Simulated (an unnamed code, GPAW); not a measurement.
## MgCd2N2 (model structure): optical spectrum from first principles

Aim: the dielectric function of MgCd2N2 (model structure), and the optical constants that follow from it. The structure is a model built here, which may or may not match a known phase. It was built so: All Ca replaced by Mg and P replaced by N in the P-3m1 structure of CaCd2P2. The cell is first relaxed with the unnamed code.

Calculated with GPAW 26.7.0; DFT, PBE, plane-wave PAW (GPAW data sets), scalar-relativistic, RPA, optical limit.

## 1. Set-up

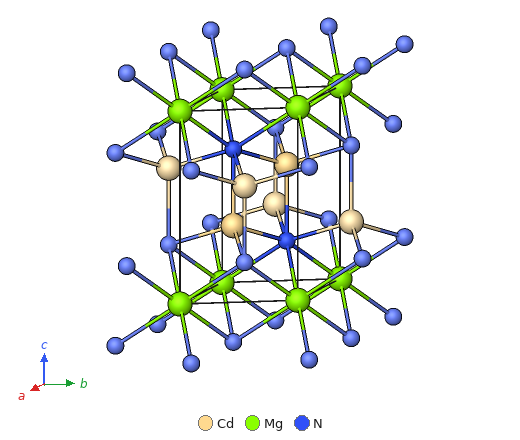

Start, viewed slightly off an axis; cadmium orange, magnesium green, nitrogen blue. Some periodic images of atoms are drawn too.

As a file:

```cif
data_structure
_symmetry_space_group_name_H-M 'P 1'
_symmetry_Int_Tables_number 1
_cell_length_a 3.6695
_cell_length_b 3.6695
_cell_length_c 6.0323
_cell_angle_alpha 90.000
_cell_angle_beta 90.000
_cell_angle_gamma 120.000
_cell_volume 70.35
loop_
_atom_site_label
_atom_site_type_symbol
_atom_site_fract_x
_atom_site_fract_y
_atom_site_fract_z
_atom_site_occupancy
Cd1 Cd 0.66667 0.33333 0.36310 1
Cd2 Cd 0.33333 0.66667 0.63690 1
Mg3 Mg 0.00000 0.00000 0.00000 1
N4 N 0.66667 0.33333 0.75950 1
N5 N 0.33333 0.66667 0.24050 1
```

## 2. Relaxation

The structure was built or cut out here, so it is relaxed before any spectrum is computed.

This step: DFT, PBE, plane-wave PAW, default files, scalar-relativistic, relaxation (unnamed code).

File input.yaml:

```yaml
crystal:
  lattice:
    - [3.6695146, 0.0, 0.0]
    - [-1.8347573, 3.17789286, 0.0]
    - [0.0, 0.0, 6.03234912]
  atoms:
    - { symbol: Cd, position: [0.66666667, 0.33333333, 0.3631] }
    - { symbol: Cd, position: [0.33333333, 0.66666667, 0.6369] }
    - { symbol: Mg, position: [0.0, 0.0, 0.0] }
    - { symbol: "N", position: [0.66666667, 0.33333333, 0.7595] }
    - { symbol: "N", position: [0.33333333, 0.66666667, 0.2405] }
kpoints:
  mp_grid: { grid: [7, 7, 4] }
scf:
  occupations: { method: fermi_dirac, width: 0.05 }
hamiltonian:
  xc: pbe
output:
  forces: true
  stress: true
relax:
  f_tol: 0.02
  max_steps: 50
  cell: {}
```

On the command line:

```bash
$ dft run input.yaml --threads 1 --pin off --max-ram 4096MiB --backend cpu --events-out ev --progress --plain --runs-dir out
```

Numbers of over 12 decimals in the logs are rounded to 6 here.

Log:

```text
Engine: dft, aarch64-unknown-linux-gnu
Pseudopotentials: kind: paw
Pseudopotential: Cd, paw, valence charge 20, recommended cutoff 420 eV (normal), Cd.paw
Pseudopotential: Mg, paw, valence charge 10, recommended cutoff 420 eV (normal), Mg.paw
Pseudopotential: N, paw, valence charge 5, recommended cutoff 420 eV (normal), N.paw
Functional definition: PBE
  parameter kappa = 0.804
  parameter beta = 0.066725
  exchange = pbe_x(kappa = kappa, mu = beta*pi^2/3)
  correlation = pbe_c(beta = beta)
Crystal: 5 atoms, lattice volume = 70.345 Å³
Basis set: ecut = 420 eV, 1365 PW (Γ), exchange–correlation on 50×50×90 points (8 copies of the dense FFT grid, shifted against one another)
Bands: 36, of which v1, the nominal top of the filled ones, is band 30 counted from 1 (29 counted from 0)
Symmetry: 12 space group operations
Space group: P-3m1 (ITA 164), of the structure as read, at distance tolerance 4.1e-5 Å
k-points: 28 of 196
Non-local potential: Cd, projectors of the file, l = 0: 3, l = 1: 2, l = 2: 2, l = 3: 1
Non-local potential: Mg, projectors of the file, l = 0: 3, l = 1: 2, l = 2: 1
Non-local potential: N, projectors of the file, l = 0: 2, l = 1: 2, l = 2: 1
PAW form: soft (Blöchl's): semilocal exchange-correlation on the pseudo side does not see the compensation charge
PAW one-centre angular grid: Cd, 590 points (default); XC on 64 Gauss nodes
PAW one-centre angular grid: Mg, 110 points (default); XC on 64 Gauss nodes
PAW one-centre angular grid: N, 110 points (default); XC on 64 Gauss nodes
Initial density: superposition of atomic densities (neutral atoms: chi_scale 0, normalization atom), corrected by the library's trained network
Initial wavefunctions: pseudopotential atomic-orbital guess
Functional: x = pbe(κ = 0.804, μ = 0.219515), c = pbe(β = 0.066725)
SCF iter   1: F=—  HF=-19198.638838 eV  |F-HF|=—  |Δ(HF+E_count)|=         —  Δρ=1.85e-3  dr2=6.56e-3  ethr=1.77e-3  ⟨swp⟩=6.0  Hψ=3631  notcnv=0
preconditioner: auto → Resta (q_TF=auto, 2.657 Å⁻¹)  ε∞=5.9  [insulator: Δε(μ)=0.587 eV  Ē_g=11.999 eV  σ=0.050 eV  W_gap=0.81  n_scr=22 (ndim 8)  ℏωp=26.6 eV  f_vac=0.005  D(μ)=0.18/eV (n_scr^D=0)  ε∞_Penn≈5.9]
SCF iter   2: F=—  HF=-19198.639837 eV  |F-HF|=—  |Δ(HF+E_count)|=   9.99e-4  Δρ=8.81e-4  dr2=1.98e-3  ethr=1.09e-5  ⟨swp⟩=2.8  Hψ=1742  notcnv=0  defer=6
SCF iter   3: F=—  HF=-19198.639511 eV  |F-HF|=—  |Δ(HF+E_count)|=   3.26e-4  Δρ=3.19e-4  dr2=7.49e-5  ethr=3.30e-6  ⟨swp⟩=2.0  Hψ=1395  notcnv=0  defer=6
SCF iter   4: F=—  HF=-19198.639502 eV  |F-HF|=—  |Δ(HF+E_count)|=   8.83e-6  Δρ=1.08e-4  dr2=1.08e-5  ethr=1.25e-7  ⟨swp⟩=2.0  Hψ=1551  notcnv=0  defer=6
SCF iter   5: F=—  HF=-19198.639502 eV  |F-HF|=—  |Δ(HF+E_count)|=   2.65e-7  Δρ=3.59e-5  dr2=1.05e-6  ethr=1.79e-8  ⟨swp⟩=2.1  Hψ=1462  notcnv=0  defer=6
SCF iter   6: F=—  HF=-19198.639502 eV  |F-HF|=—  |Δ(HF+E_count)|=   3.60e-8  Δρ=1.21e-5  dr2=1.19e-7  ethr=1.75e-9  ⟨swp⟩=2.0  Hψ=1331  notcnv=0  defer=6
SCF iter   7: F=-19198.639502 eV  HF=-19198.639502 eV  |F-HF|=8.37e-11  |Δ(HF+E_count)|=   6.19e-9  Δρ=3.04e-6  dr2=6.66e-9  ethr=1.67e-10  ⟨swp⟩=4.0  Hψ=3276  notcnv=0
SCF 1 converged in 7 iterations: F = -19198.639502 eV  dr2 = 6.66e-9
  greatest PAW one-centre occupation: 1.000 electrons in one spin orbital (limit 2), on the Cd atom at site 1 (counted from 0), in its partial waves of l = 0
relax step   1: F+E_penalty+E_count = -19198.63950212 eV  Δ(F+E_penalty+E_count) = +0.000e0 eV  max|allowed force component| = 1.658e0 eV/Å  Δτ_max = 0.0000 Å  P = +7.348 GPa  Ω = 70.345 Å³  (7 SCF iters, dr2 threshold 1.00e-7 eV, accepted)
Crystal: 5 atoms, lattice volume = 70.531 Å³
Basis set: ecut = 420 eV, 1399 PW (Γ), exchange–correlation on 50×50×90 points (8 copies of the dense FFT grid, shifted against one another)
Initial density: handed on by an earlier stage of this run
Initial wavefunctions: those handed on with the density
iter 1 solved again at ethr=2.66e-4 eV; its pass at ethr=3.10e-3 eV (dr2=1.59e-1 eV) is discarded
SCF iter   1: F=—  HF=-19199.108975 eV  |F-HF|=—  |Δ(HF+E_count)|=         —  Δρ=1.75e-2  dr2=1.62e-1  ethr=2.66e-4  ⟨swp⟩=1.2  Hψ=4810  notcnv=0
preconditioner: auto → Resta (q_TF=auto, 2.656 Å⁻¹)  ε∞=6.1  [insulator: Δε(μ)=0.603 eV  Ē_g=11.794 eV  σ=0.050 eV  W_gap=0.90  n_scr=22 (ndim 8)  ℏωp=26.5 eV  f_vac=0.016  D(μ)=0.19/eV (n_scr^D=0)  ε∞_Penn≈6.1]
SCF iter   2: F=—  HF=-19199.076065 eV  |F-HF|=—  |Δ(HF+E_count)|=   3.29e-2  Δρ=6.89e-3  dr2=2.60e-2  ethr=2.66e-4  ⟨swp⟩=2.0  Hψ=1488  notcnv=0
SCF iter   3: F=—  HF=-19199.074404 eV  |F-HF|=—  |Δ(HF+E_count)|=   1.66e-3  Δρ=3.24e-3  dr2=4.88e-3  ethr=4.33e-5  ⟨swp⟩=2.0  Hψ=1398  notcnv=0  defer=3
SCF iter   4: F=—  HF=-19199.074718 eV  |F-HF|=—  |Δ(HF+E_count)|=   3.13e-4  Δρ=6.75e-4  dr2=3.72e-4  ethr=8.13e-6  ⟨swp⟩=2.0  Hψ=1278  notcnv=0  defer=3
SCF iter   5: F=—  HF=-19199.074740 eV  |F-HF|=—  |Δ(HF+E_count)|=   2.21e-5  Δρ=1.90e-4  dr2=1.81e-5  ethr=6.21e-7  ⟨swp⟩=2.1  Hψ=1435  notcnv=0  defer=3
SCF iter   6: F=—  HF=-19199.074746 eV  |F-HF|=—  |Δ(HF+E_count)|=   5.86e-6  Δρ=8.60e-5  dr2=4.21e-6  ethr=3.01e-8  ⟨swp⟩=2.0  Hψ=1720  notcnv=0  defer=3
SCF iter   7: F=-19199.074745 eV  HF=-19199.074745 eV  |F-HF|=1.79e-7  |Δ(HF+E_count)|=   4.91e-7  Δρ=2.00e-5  dr2=3.22e-7  ethr=8.33e-10  ⟨swp⟩=2.9  Hψ=3980  notcnv=0
SCF 2 converged in 7 iterations: F = -19199.074745 eV  dr2 = 3.22e-7
relax step   2: F+E_penalty+E_count = -19199.07474537 eV  Δ(F+E_penalty+E_count) = -4.352e-1 eV  max|allowed force component| = 1.819e-1 eV/Å  Δτ_max = 0.1982 Å  P = +0.743 GPa  Ω = 70.531 Å³  energy of the carried Pulay correction = -3.533e-4 eV  (7 SCF iters, dr2 threshold 5.00e-7 eV, accepted)
Crystal: 5 atoms, lattice volume = 71.522 Å³
Basis set: ecut = 420 eV, 1389 PW (Γ), exchange–correlation on 50×50×90 points (8 copies of the dense FFT grid, shifted against one another)
iter 1 solved again at ethr=2.59e-5 eV; its pass at ethr=3.10e-3 eV (dr2=1.55e-2 eV) is discarded
SCF iter   1: F=—  HF=-19199.199450 eV  |F-HF|=—  |Δ(HF+E_count)|=         —  Δρ=3.83e-3  dr2=1.56e-2  ethr=2.59e-5  ⟨swp⟩=1.4  Hψ=4684  notcnv=0
preconditioner: auto → Resta (q_TF=auto, 2.650 Å⁻¹)  ε∞=6.0  [insulator: Δε(μ)=0.599 eV  Ē_g=11.775 eV  σ=0.050 eV  W_gap=0.90  n_scr=22 (ndim 8)  ℏωp=26.3 eV  f_vac=0.009  D(μ)=0.19/eV (n_scr^D=0)  ε∞_Penn≈6.0]
SCF iter   2: F=—  HF=-19199.196939 eV  |F-HF|=—  |Δ(HF+E_count)|=   2.51e-3  Δρ=1.85e-3  dr2=3.47e-3  ethr=2.59e-5  ⟨swp⟩=1.4  Hψ=1028  notcnv=0
SCF iter   3: F=—  HF=-19199.196496 eV  |F-HF|=—  |Δ(HF+E_count)|=   4.43e-4  Δρ=3.86e-4  dr2=1.13e-4  ethr=5.78e-6  ⟨swp⟩=2.0  Hψ=1448  notcnv=0
[...]
relax step   7: F+E_penalty+E_count = -19199.41001244 eV  Δ(F+E_penalty+E_count) = -2.375e-3 eV  max|allowed force component| = 5.872e-3 eV/Å  Δτ_max = 0.0106 Å  P = +0.049 GPa  Ω = 71.282 Å³  energy of the carried Pulay correction = -1.770e-3 eV  (6 SCF iters, dr2 threshold 5.00e-7 eV, accepted)
relax step   8: F+E_penalty+E_count = -19199.40997589 eV  Δ(F+E_penalty+E_count) = +3.655e-5 eV  max|allowed force component| = 8.997e-3 eV/Å  Δτ_max = 0.0018 Å  P = -0.017 GPa  Ω = 71.307 Å³  energy of the carried Pulay correction = -1.817e-3 eV  (6 SCF iters, dr2 threshold 3.62e-8 eV, accepted)
relax step   9: F+E_penalty+E_count = -19199.40999058 eV  Δ(F+E_penalty+E_count) = -1.469e-5 eV  max|allowed force component| = 1.545e-4 eV/Å  Δτ_max = 0.0013 Å  P = -0.001 GPa  Ω = 71.311 Å³  energy of the carried Pulay correction = -1.825e-3 eV  (6 SCF iters, dr2 threshold 8.42e-9 eV, accepted)
relax step  10: F+E_penalty+E_count = -19199.42985856 eV  Δ(F+E_penalty+E_count) = -1.987e-2 eV  max|allowed force component| = 6.108e-3 eV/Å  Δτ_max = 0.0000 Å  P = +0.310 GPa  Ω = 71.311 Å³  stress off target by 9.92e-1 GPa  SCF on the basis re-selected at this cell (its energy is not comparable with the rows above)  (8 SCF iters)
relax step  11: F+E_penalty+E_count = -19199.43387910 eV  Δ(F+E_penalty+E_count) = -4.021e-3 eV  max|allowed force component| = 8.178e-3 eV/Å  Δτ_max = 0.0152 Å  P = +0.127 GPa  Ω = 71.545 Å³  energy of the carried Pulay correction = -2.979e-4 eV  (6 SCF iters, dr2 threshold 5.00e-7 eV, accepted)
relax step  12: F+E_penalty+E_count = -19199.43377669 eV  Δ(F+E_penalty+E_count) = +1.024e-4 eV  max|allowed force component| = 6.236e-4 eV/Å  Δτ_max = 0.0027 Å  P = +0.012 GPa  Ω = 71.692 Å³  energy of the carried Pulay correction = -5.498e-4 eV  (6 SCF iters, dr2 threshold 1.26e-7 eV, accepted)
relax step  13: F+E_penalty+E_count = -19199.43477711 eV  Δ(F+E_penalty+E_count) = -1.000e-3 eV  max|allowed force component| = 8.403e-4 eV/Å  Δτ_max = 0.0000 Å  P = +0.017 GPa  Ω = 71.692 Å³  stress off target by 6.55e-2 GPa  SCF on the basis re-selected at this cell (its energy is not comparable with the rows above)  (6 SCF iters)
relax step  14: F+E_penalty+E_count = -19199.43476334 eV  Δ(F+E_penalty+E_count) = +1.378e-5 eV  max|allowed force component| = 4.887e-4 eV/Å  Δτ_max = 0.0012 Å  P = +0.001 GPa  Ω = 71.716 Å³  energy of the carried Pulay correction = -3.697e-5 eV  (6 SCF iters, dr2 threshold 1.07e-8 eV, accepted)
iter 1 solved again at ethr=4.49e-8 eV; its pass at ethr=3.10e-3 eV (dr2=2.70e-5 eV) is discarded
SCF iter   1: F=—  HF=-19199.434818 eV  |F-HF|=—  |Δ(HF+E_count)|=         —  Δρ=3.72e-6  dr2=4.10e-9  ethr=4.49e-8  ⟨swp⟩=3.1  Hψ=6266  notcnv=0
eigensolver tolerance schedule: the retry pair's looser diagonalisation over-reported the residual by 6569.28 of it (diagonalisation noise at 0.11 of the residual, at the tolerance the schedule requests for it); recorded, not acted on — ethr = c·dr2/N_el stays at c = 1.0e-1
SCF iter   2: F=—  HF=-19199.434774 eV  |F-HF|=—  |Δ(HF+E_count)|=   4.34e-5  Δρ=1.98e-6  dr2=5.66e-10  ethr=6.84e-12  ⟨swp⟩=3.0  Hψ=2317  notcnv=0
SCF iter   3: F=—  HF=-19199.434774 eV  |F-HF|=—  |Δ(HF+E_count)|=   1.77e-9  Δρ=7.48e-7  dr2=1.84e-10  ethr=1.00e-12  ⟨swp⟩=2.0  Hψ=1768  notcnv=0
SCF iter   4: F=—  HF=-19199.434774 eV  |F-HF|=—  |Δ(HF+E_count)|=  2.98e-10  Δρ=1.97e-7  dr2=6.45e-11  ethr=1.00e-12  ⟨swp⟩=1.3  Hψ=1024  notcnv=0
iter 5 did not close the SCF: its close was put off for the readings that it lacked (scf_convergence_deferred on its scf_iter line)
SCF iter   5: F=-19199.434774 eV  HF=-19199.434774 eV  |F-HF|=7.28e-12  |Δ(HF+E_count)|=  3.64e-12  Δρ=1.11e-7  dr2=1.99e-11  ethr=1.00e-12  ⟨swp⟩=1.0  Hψ=1008  notcnv=0
iter 6 did not close the SCF: its close was put off for the readings that it lacked (scf_convergence_deferred on its scf_iter line)
SCF iter   6: F=-19199.434774 eV  HF=-19199.434774 eV  |F-HF|=3.64e-12  |Δ(HF+E_count)|=    0.00e0  Δρ=5.22e-8  dr2=4.34e-12  ethr=1.00e-12  ⟨swp⟩=1.0  Hψ=1008  notcnv=0
iter 7 did not close the SCF: its close was put off for the readings that it lacked (scf_convergence_deferred on its scf_iter line)
SCF iter   7: F=-19199.434774 eV  HF=-19199.434774 eV  |F-HF|=1.09e-11  |Δ(HF+E_count)|=  3.64e-12  Δρ=2.86e-8  dr2=1.25e-12  ethr=1.00e-12  ⟨swp⟩=1.0  Hψ=1008  notcnv=0
iter 8 did not close the SCF: its close was put off for the readings that it lacked (scf_convergence_deferred on its scf_iter line)
SCF iter   8: F=-19199.434774 eV  HF=-19199.434774 eV  |F-HF|=3.64e-12  |Δ(HF+E_count)|=    0.00e0  Δρ=1.22e-8  dr2=2.17e-13  ethr=1.00e-12  ⟨swp⟩=1.0  Hψ=1008  notcnv=0
SCF iter   9: F=-19199.434774 eV  HF=-19199.434774 eV  |F-HF|=0.00e0  |Δ(HF+E_count)|=    0.00e0  Δρ=2.67e-9  dr2=1.08e-14  ethr=1.00e-12  ⟨swp⟩=1.1  Hψ=2133  notcnv=0
SCF 15 converged in 9 iterations: F = -19199.434774 eV  dr2 = 1.08e-14
relax step  15: F+E_penalty+E_count = -19199.43477420 eV  Δ(F+E_penalty+E_count) = -1.086e-5 eV  max|allowed force component| = 5.130e-4 eV/Å  Δτ_max = 0.0000 Å  P = +0.001 GPa  Ω = 71.716 Å³  stress off target by 6.73e-3 GPa  SCF on the basis re-selected at this cell (its energy is not comparable with the rows above)  (9 SCF iters)
basis re-selected at this cell: Δ(F+E_penalty+E_count) = -1.086e-5 eV, ΔP = -0.000 GPa vs the last step (what re-selecting the basis moved, of the pressure what is left beyond the Pulay correction that the steps carried, after the strain that the cell walked since its last selection, with what the two solves' SCF thresholds leave and, on support functions, any second-order correction that the steps lacked; it is no m [...]
SCF converged after 9 iterations
Free energy (F): -19199.434774 eV
Harris-Foulkes:  -19199.434774 eV  (|F-HF|=0.00e0)
Internal energy: -19199.426160 eV  (E = F + TS)
E sigma→0 (E₀):  -19199.430467 eV
Entropy (-TS):   -0.008614 eV (-1.723 meV/atom)
Fermi energy:    11.598619 eV
--- Per-component energies (eV) ---
  E_band       = -1105.688055
  E_kinetic    = 1340.925160
  E_local      = -7913.369045  (includes V_loc(G=0)·N_el)
  E_nonlocal   = 253.716840
  E_hartree    = 3495.102802
  E_xc         = -502.498209
  E_vxc        = -633.326690  (∫ρ·V_xc dr)
  E_paw        = -8711.499091  (= ΣΔE_a)
  E_vpaw       = -1143.840125  (= ΣTr[D̂ρ^β])
  E_aug_tail   = 0.000203  (compensation charges beyond the density's cutoff)
  E_ewald      = -7161.804820
  E_smearing   = -0.008614  (= −TS)
  E_closure    = 0.000000  (closes the sum)
  Σ components = -19199.434774   (vs F -19199.434774, Δ=0.00e0)
--- Forces (eV/Å), atoms counted from 1 ---
  atom   1  Cd    -0.00000000     0.00000000    -0.00051304
  atom   2  Cd     0.00000000    -0.00000000     0.00051304
  atom   3  Mg     0.00000000     0.00000000     0.00000000
  atom   4  N     -0.00000000     0.00000000    -0.00002369
  atom   5  N      0.00000000    -0.00000000     0.00002369
  max |Σ_I F_I| component: 1.62e-17 eV/Å
--- Stress (GPa, compression-positive) ---
       -0.001250       0.000000      -0.000000
        0.000000      -0.001250       0.000000
       -0.000000       0.000000       0.006730
  P = ⅓ Tr σ = 0.0014 GPa (0.014 kbar)
--- Relaxed structure (12 steps of the walk, 12 accepted, 3 SCFs on fresh bases) ---
  F+E_penalty+E_count = -19199.43477420 eV   max|allowed force component| = 5.130e-4 eV/Å   (the final SCF, on the basis selected at the relaxed cell)
  cell:  # Å, volume = 71.7160 Å³
    - [3.466081, 0, 2.3692400705353592e-17]
    - [-1.733041, 3.001714, -1.184620035267679e-17]
    - [3.894815750743649e-17, 0, 6.892996]
  atoms:
    - { symbol: Cd, position: [0.666667, 0.333333, 0.332136] }
    - { symbol: Cd, position: [0.333333, 0.666667, 0.667864] }
    - { symbol: Mg, position: [0, 0, 0] }
    - { symbol: N, position: [0.666667, 0.333333, 0.823010] }
    - { symbol: N, position: [0.333333, 0.666667, 0.176990] }
```

Wall time 54 s (1 thread of Arm Neoverse V1, shared host); peak memory 0.36 GiB.

The steps of the relaxation:

```tsv
step	energy less that of the first step (eV)	largest force component (eV/Å)	pressure (GPa)	volume (Å³)
1	0.0000	1.6581	7.35	70.35
2	-0.4352	0.1819	0.74	70.53
3	-0.5570	0.2120	-0.43	71.52
4	-0.6895	0.1996	-0.06	71.24
5	-0.7552	0.0774	-1.12	72.13
6	-0.7681	0.1143	0.95	70.92
7	-0.7705	0.0059	0.05	71.28
8	-0.7705	0.0090	-0.02	71.31
9	-0.7705	0.0002	0.00	71.31
10*	-0.7904	0.0061	0.31	71.31
11	-0.7944	0.0082	0.13	71.55
12	-0.7943	0.0006	0.01	71.69
13*	-0.7953	0.0008	0.02	71.69
14	-0.7953	0.0005	0.00	71.72
15*	-0.7953	0.0005	0.00	71.72
```

Relaxation steps marked * repeat the geometry before them on a plane-wave basis chosen anew for their cell, so energy and pressure can jump there.

The run keeps the 12 symmetry operations that it works with, so distortions that break them were not tested.

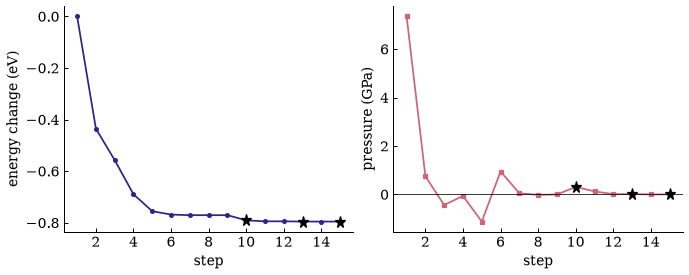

Energy and pressure along the relaxation. Stars mark steps on a basis chosen anew.

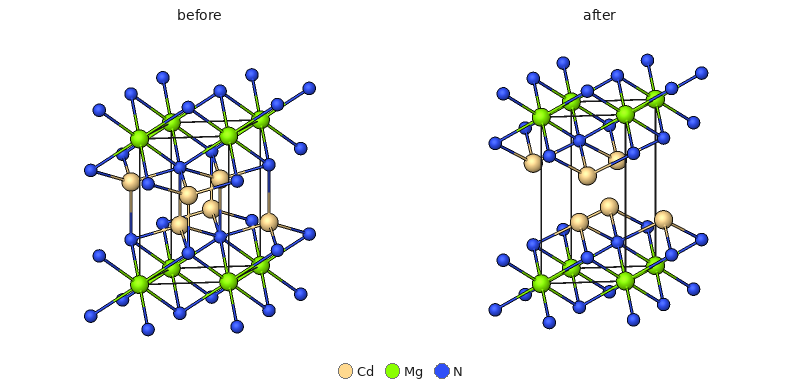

The structure before and after the relaxation, drawn at the same scale.

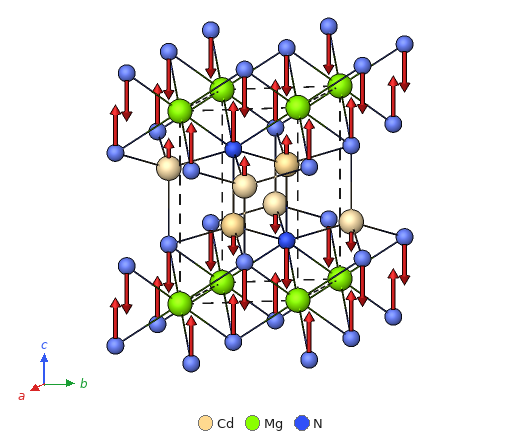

Displacements in the relaxation, exaggerated, measured against the changing cell; the longest in the cell stands for 0.44 Å. Some periodic images of atoms are drawn too.

```tsv
cell as run	before	after	change
a (Å)	3.670	3.466	-5.5 %
b (Å)	3.670	3.466	-5.5 %
c (Å)	6.032	6.893	+14.3 %
volume (Å³/atom)	14.07	14.34	+1.9 %
```

The atoms that moved most (Å, as changes of fractional coordinates times the final cell):

```tsv
atom	dx	dy	dz	length
N4	0.000	0.000	0.438	0.438
N5	0.000	0.000	-0.438	0.438
Cd1	0.000	0.000	-0.213	0.213
Cd2	0.000	0.000	0.213	0.213
```

The relaxed structure:

```xyz
5
Lattice="3.4661 0.0000 0.0000 -1.7330 3.0017 0.0000 0.0000 0.0000 6.8930" Properties=species:S:1:pos:R:3 pbc="T T T"
Cd    1.7330    1.0006    2.2894
Cd    0.0000    2.0011    4.6036
Mg    0.0000    0.0000    0.0000
N     1.7330    1.0006    5.6730
N     0.0000    2.0011    1.2200
```

The relaxation ends with a largest force component of 5.1e-4 eV/Å and a pressure of 0.00 GPa.

[end of part 1 of 2]

[Machine, clock and banner lines and Python warnings are left out of the logs.]

[Logs are printed without paths, hosts, clocks, repeated set-up lines and the standing remarks that a program may print on its own settings, such as how far it seeks lower states.]

[Hosts, paths, dates, database ids (printed as entryN), source tags and the programs' standing remarks are cut or masked in the printed files.]
